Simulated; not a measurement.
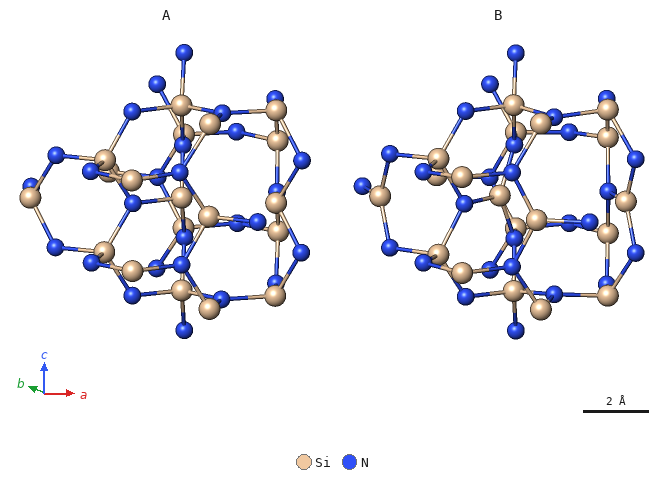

Two geometries of a defect cell of composition Si18N23 (cell charge +3), drawn at one scale. One is the start of a relaxation, the other its converged end. Style: ball-and-stick. Shown: the atoms within 5.0 Å of the atom that moves most (axes of the cell of the calculation, reduced to other axes (origin shifted)), slightly off an axis. Lengths and directions refer to the drawn axes.

Level of theory: DFT, PBEsol, PAW, plane waves. Set-up: plane-wave cutoff 420 eV; k-point mesh 1 × 1 × 1; mesh shifted by (0.25, 0.25, 0.25); no spin polarisation; atoms relaxed in a fixed cell; force threshold 0.03 eV/Å; at most 80 steps.

Q: Which of the two is the end point?

A: Structure B is the relaxed one. Over 8 geometry steps the energy falls by 2.827 eV per cell of the calculation. Largest force component: 2.2 eV/Å at the start, 0.013 eV/Å at the end. A Si atom moves most: 0.57 Å along [−2 3 0]. By element the largest moves are Si 0.57 Å, N 0.16 Å. The lattice vectors keep their values. Some distances before and after: Si–Si 2.991 → 3.996 Å, Si–Si 3.024 → 3.980 Å, Si–Si 3.049 → 3.993 Å, N–Si 1.777 → 1.667 Å. Bond angles that change, for instance: N–Si–N 112.1° → 125.1°, N–Si–N 113.3° → 125.4°, Si–N–Si 125.3° → 113.4°. Cost: 15 s on 1 × NVIDIA H100 80GB HBM3 with 1 thread of AMD EPYC 7R13 Processor, peak memory 1.2 GiB.

Limits of the set-up: the periodic images lie only 7.6 Å apart, so the values are limited by the cell's size; the cell is charged, on a uniform background, and energies carry no finite-size correction.
